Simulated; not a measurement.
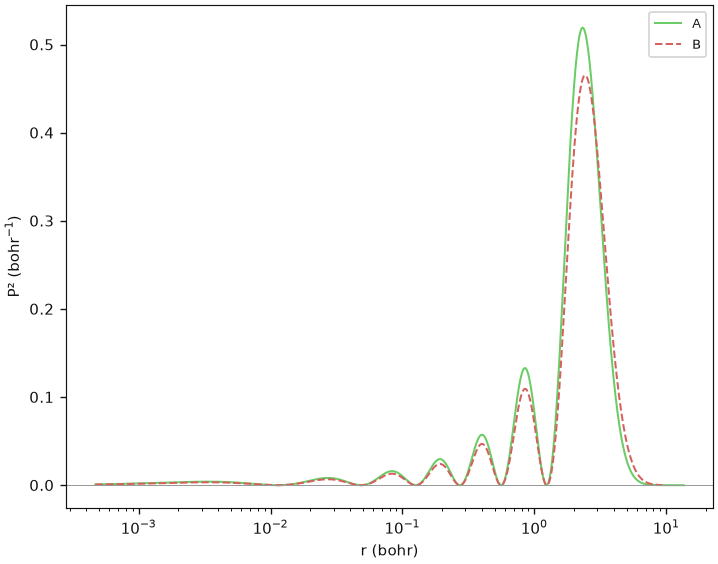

A free Bh atom was computed in two configurations: [Rn] 5f14 6d3 7s2 7p2; [Rn] 5f14 6d5 7s2. Method: scalar-relativistic Kohn-Sham, PBE, spin-unpolarised, spherical densities, point nucleus; computed with the in-house radial solver.

The plot shows P² of the 7s orbital in both runs (large components where relativistic).

Q: Assign A and B.

Answer: A is [Rn] 5f14 6d3 7s2 7p2 (⟨r⟩ = 2.67 bohr, eigenvalue −11.0 eV); B is [Rn] 5f14 6d5 7s2 (⟨r⟩ = 2.87 bohr, eigenvalue −7.35 eV). The orbital is smaller where the other electrons screen the nucleus less.

Time and hardware: two timed runs behind this took 0.21 s of wall time each, on one thread of AMD EPYC 7R43. The hosts were shared with other jobs.
